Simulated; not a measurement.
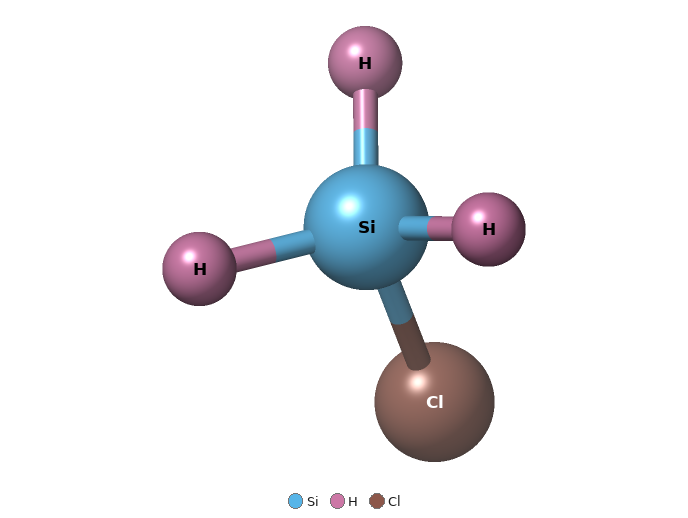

The geometry was computed by an optimisation with PBE0-D4/def2-TZVP. Properties computed with RKS PBE0-D4/def2-TZVP.

Computed properties:

The species is ClH3Si.
- dipole moment: 1.26 D
- harmonic zero-point energy: 68.6 kJ/mol

The PBE0-D4/def2-TZVP vibrational analysis behind this (5 atoms in its input) took 34 s (wall time) on 4 threads of Intel Xeon at 2.5 GHz. The host was shared, so the time is rough. The program was a development build.
